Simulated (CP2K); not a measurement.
# Pyrazole: bond lengths and angles

Pyrazole (C₃H₄N₂), its geometry optimised with PBE in CP2K. Hydrogen atoms carry no label.

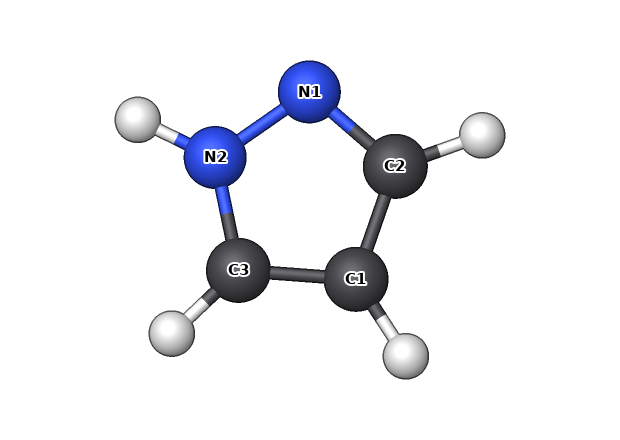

All atoms other than hydrogen lie in one plane, to within 0.01 Å. Among the bonds without hydrogen the shortest is a C–N bond with 1.342 Å, the longest a C–C bond with 1.414 Å.

| bond | length (Å) |
| --- | --- |
| C1–C2 | 1.414 |
| C1–C3 | 1.387 |
| C2–N1 | 1.342 |
| N1–N2 | 1.353 |
| N2–C3 | 1.364 |

| angle | degrees |
| --- | --- |
| C2–C1–C3 | 104.7 |
| C1–C2–N1 | 112.0 |
| C2–N1–N2 | 103.9 |
| N1–N2–C3 | 113.4 |
| C1–C3–N2 | 106.0 |

Measured cost: 2.4 min on 4 threads of Arm Neoverse V2, shared host (CP2K, relaxation, PBE, C3H4N2, 9 atoms, basis TZV2P-MOLOPT).
